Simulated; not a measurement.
# CH$_{2}$FGaSe (SMILES [F][Ga]1[CH2][Se]1): what the fields show

```xyz
6

C    -0.0667   -0.7901   -0.6465
F     1.1280    0.5081    2.4483
Ga    0.4272    0.2647    0.8807
Se   -0.6419    1.2315   -0.8721
H     0.6735   -1.0751   -1.4030
H    -0.9432   -1.4479   -0.6225
```

Geometry: r2SCAN-D4/def2-SVP.

The calculation used isolated molecule in a Gaussian basis; Kohn-Sham density functional theory, functional PBE0.

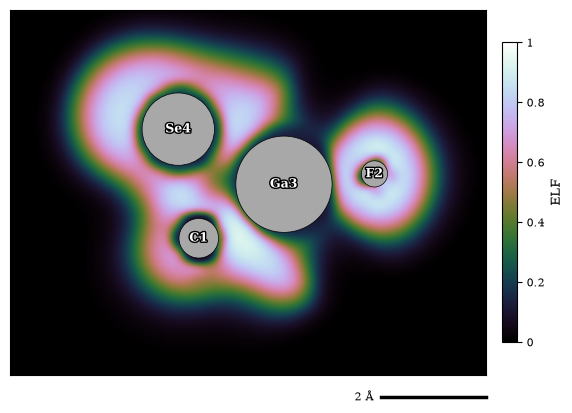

Figure 1. ELF on the plane of atoms C1, Se4 and Ga3. Grey discs cover the atomic cores.

What do the fields say about this system?

Answer. The plane passes through C, F, Ga and Se nuclei. Ga–F (1.73 Å): the ELF peaks at about 0.80 in the valence shell of F, 0.5 Å from its nucleus, and is about 0.20 at the midpoint. C–Ga (1.92 Å): the ELF peaks at about 0.85 in the valence shell of C, 0.7 Å from its nucleus, and is about 0.45 at the midpoint. C–Se (2.11 Å): the ELF peaks at about 0.80 between the atoms, as expected for a covalent bond. Ga–Se (2.27 Å): the ELF reaches about 0.60 near the midpoint. The ELF also peaks beside F2 and Se4, away from the bonds: lone-pair regions.

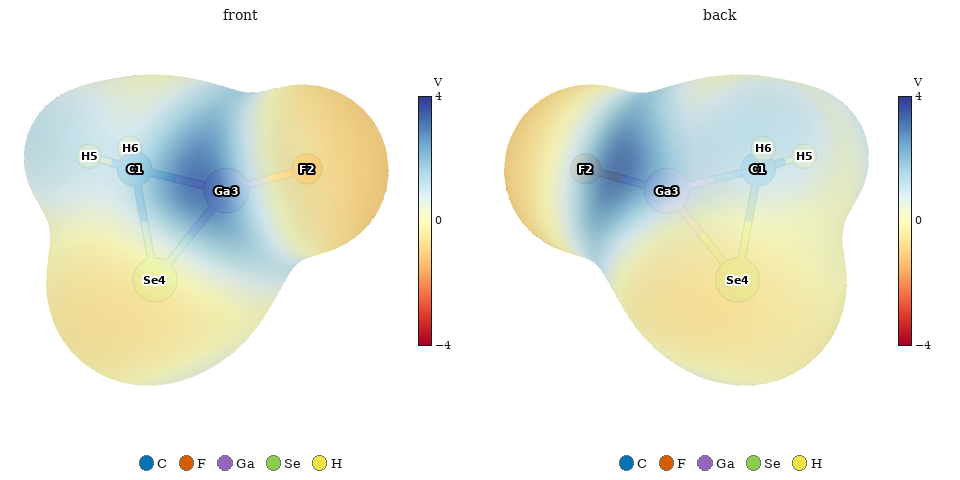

Figure 2. The molecular electrostatic potential painted on the density surface at 0.002 e/bohr³, seen from the front and from behind; red is negative and blue positive.

Which sites attract a positive test charge, and which a negative one?

Answer. A positive charge is drawn to the negative regions and a negative charge to the positive ones. The most negative region (about −1.0 V) lies over F2, the most positive (about +3.2 V) over Ga3.

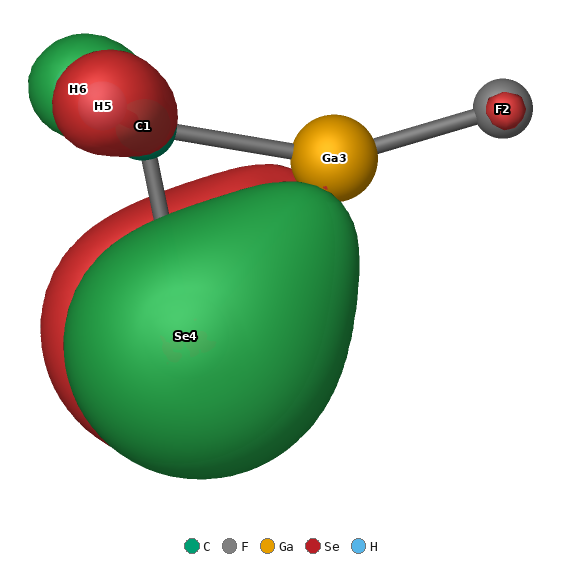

Figure 3. One frontier orbital at ±0.1 Å⁻³ᐟ² (green and red are the two phases), seen across its widest extent.

Which orbital is it: HOMO or LUMO?

Answer. The HOMO, at −7.00 eV. Its weight (Hirshfeld) is mainly on Se4 (about 80 %) and Ga3 (about 10 %); largely a lone pair of Se4.

The run behind this (6 atoms in its input) took 13 s (wall time) on 2 threads of Arm Neoverse V1. Command: `dft run input.yaml --threads 2 --pin off --max-ram 4350MiB --events-out events.jsonl --progress --plain --runs-dir runs`. The host was shared, and the program was a development build.
